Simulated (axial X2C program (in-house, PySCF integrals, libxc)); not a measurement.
**Relativistic diatomic calculation for HfGe**

HfGe, single determinant with Ω = 1 (not the lowest found). The distance is the PBE0 minimum at charge 0. Computed at this level: expectation values, HF and Kohn-Sham, two-component X2C with atomic mean-field Coulomb and Gaunt terms, Hf dyall-cv3z, Ge dyall-cv3z (cores contracted) (axial X2C program (in-house, PySCF integrals, libxc)).

**Key numbers**

- outcome: converged; the levels of theory disagree widely
- hardware: 1 thread of AMD EPYC (Zen 3), 192 GiB of memory available, shared host
- wall time: 27 s
- peak memory: 0.7 GiB

**The input**
```
{"zs": [72, 32], "q": 0, "bas": ["dyall-cv3z", "dyall-cv3z"], "r0": 2.73, "levels": ["PBE0", "HF", "BHandHLYP", "r2SCAN", "PBE"], "nst": 3}
```

The line is the task of a batch: nuclear charges, charge, bases, the levels to run, a first guess of the distance and further settings. This report covers the levels named above. The log is that of the reference distance, started from orbitals converged before.

Launched within a batch (the task file carries these settings):
```bash
python <driver script> task.json out
```

**The program's output**
```
two-component X2C + atomic mean field  PBE0
basis functions 293  fitting functions 1529  grid points 5804
iter        total energy     max residual
   1     -17174.312370929     5.27e-05
   2     -17174.312370939     1.33e-05
   3     -17174.312370943     1.26e-05
   4     -17174.312370944     1.71e-05
   5     -17174.312370946     8.49e-06
converged
one-electron -24594.68608515  Coulomb 7329.14330404  exact exchange -96.51021649  xc functional -296.06398377  nuclear repulsion 497.23666148  atomic mean-field constant -13.43205106
```

**Expectation values by level of theory**

```csv
quantity,PBE0,HF,BHandHLYP,r2SCAN,PBE
effective field for an electron dipole moment (GV/cm),0.537,2.00,−0.549,−2.23,4.50
field gradient at the first nucleus (a.u.),−4.82,−6.83,−5.13,−4.82,−5.26
field gradient at the second nucleus (a.u.),−1.21,−2.29,−1.96,−1.29,−1.17
"A∥/gI, first nucleus (MHz)",−233,−54.9,−18.2,−316,−321
"A∥/gI, second nucleus (MHz)",−8.92,−365,−208,119,29.5
```

Each column comes from one determinant with 2 or more unpaired spinors, which can mix states, in a basis with contracted cores. The levels disagree widely: the effective field runs from −2.23 to 4.50 GV/cm, A∥/gI at the first nucleus runs from −321 to −18.2 MHz and A∥/gI at the second nucleus runs from −365 to 119 MHz. They may not all have settled in the same state, and these values aren't reliable properties of the molecule.

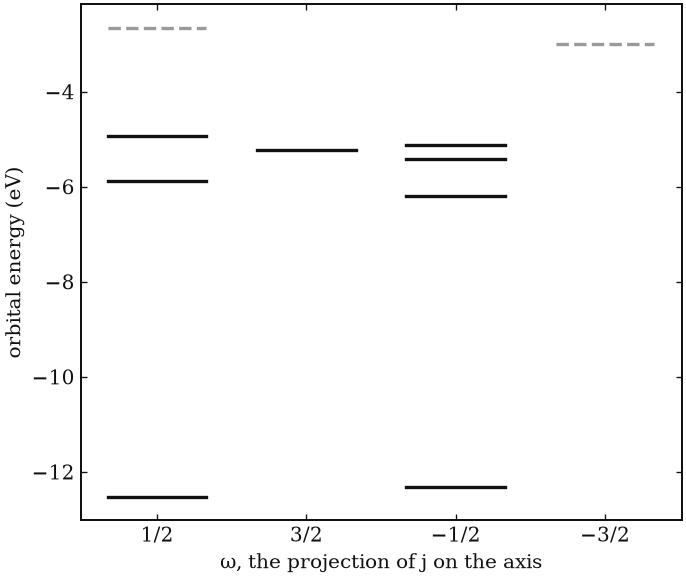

*Orbital energies (PBE0) near the frontier at 2.45 Å, filled (solid) and empty (dashed).*

The highest filled spinor (1/2; 52 % Hf d, 37 % Ge p) lies at −4.94 eV, the lowest empty one (−3/2; 48 % Hf d, 42 % Ge p) at −2.99 eV.
